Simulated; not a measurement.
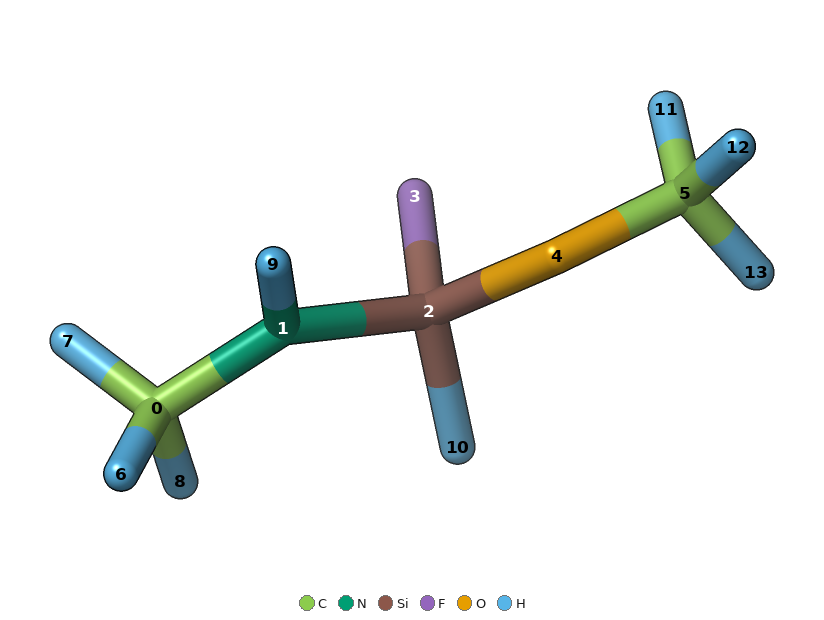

Starting geometry of the run. Atoms are numbered from 0, in the order of the input.

Input:

```yaml
crystal:
  periodic: [false, false, false]
  atoms:
    - {symbol: C, position_ang: [-0.194105, -2.536845, 0.608325]}
    - {symbol: N, position_ang: [-0.601151, -1.184491, 0.297798]}
    - {symbol: Si, position_ang: [0.434026, 0.079071, -0.114057]}
    - {symbol: F, position_ang: [0.931566, 0.073522, -1.639680]}
    - {symbol: O, position_ang: [-0.409463, 1.452558, 0.104028]}
    - {symbol: C, position_ang: [-0.073962, 2.710079, -0.439803]}
    - {symbol: H, position_ang: [-0.705484, -2.912631, 1.499564]}
    - {symbol: H, position_ang: [-0.378666, -3.236239, -0.214742]}
    - {symbol: H, position_ang: [0.877767, -2.558122, 0.819988]}
    - {symbol: H, position_ang: [-1.592506, -1.058497, 0.173327]}
    - {symbol: H, position_ang: [1.684039, -0.017323, 0.670902]}
    - {symbol: H, position_ang: [0.158536, 2.638332, -1.506354]}
    - {symbol: H, position_ang: [-0.929369, 3.374994, -0.310294]}
    - {symbol: H, position_ang: [0.785673, 3.146293, 0.079797]}
basis:
  gaussian: {orbitals: def2-SVP}
hamiltonian: {xc: {name: PBE}, dispersion: d3bjatm}
md: {timestep: 0.5 fs, n_steps: 50, ensemble: nvt_langevin, temperature: 700, initial_velocities: maxwell_boltzmann, friction: 0.01, seed: 796}
```

Command:

```sh
dft run in.yaml --threads 2 --pin off --events-out ev --progress --plain --max-ram 32768MiB --backend cpu
```

Output (its end):

```
mean field -16315.82832762 eV, -599.5956317744 hartree, gradient 2.7e-5 eV, S^2 0.000000; 1 other end points of the search recorded, 0 dependent functions left out
the calculation of the forces begins
reference -16315.82836806 eV, -599.5956332604 hartree; 29, 29 occupied and 99, 99 virtual orbitals, 1439 factors
md step    50: t =    25.00 fs  T =   548.8 K  F+E_penalty+E_count = -16316.08829112 eV  E_kin = 0.993218 eV  (31 SCF iters)
Total energy: -16316.08833156 eV, -599.6051867429 hartree
Atom 0 at    -0.213235    -2.675185     0.626207 Å, force    -0.361296     2.912227    -0.106946 eV/Å
Atom 1 at    -0.652699    -1.228065     0.335080 Å, force     1.280479    -0.308581     0.194491 eV/Å
Atom 2 at     0.514880     0.076521    -0.054813 Å, force    -1.749478    -1.056842    -0.933022 eV/Å
Atom 3 at     0.947803     0.026404    -1.676996 Å, force    -0.146302     0.226123     0.812025 eV/Å
Atom 4 at    -0.373567     1.491112     0.163756 Å, force     0.721999    -0.694752     0.346985 eV/Å
Atom 5 at    -0.223895     2.826702    -0.315958 Å, force    -0.174857    -0.546637     0.270924 eV/Å
Atom 6 at    -0.418252    -3.051943     1.636041 Å, force    -0.023132     0.305591     0.631803 eV/Å
Atom 7 at    -0.749297    -3.312290    -0.024146 Å, force    -0.836536    -1.233286    -1.313943 eV/Å
Atom 8 at     0.847440    -2.779705     0.395162 Å, force     0.555017    -0.090409     0.029213 eV/Å
Atom 9 at    -1.631893    -1.116207    -0.001618 Å, force     0.753453    -0.141575     0.351849 eV/Å
Atom 10 at     1.808535    -0.187178     0.643314 Å, force    -0.092081     0.227462     0.206204 eV/Å
Atom 11 at    -0.403324     2.788626    -1.426995 Å, force     0.537575     0.516852     0.357118 eV/Å
Atom 12 at    -1.097052     3.367597     0.145540 Å, force     0.647465     0.191643    -0.233751 eV/Å
Atom 13 at     0.782163     3.288532     0.012845 Å, force    -1.112306    -0.307816    -0.612952 eV/Å
Dipole moment:    -0.110748     0.011352     0.126640 e Å
```

The calculation finished and met its thresholds.

Timing: the run behind this (14 atoms in its input) took 1.7 min (wall time) on 2 threads of AMD EPYC 7R13. The host was shared, and the program was a development build.
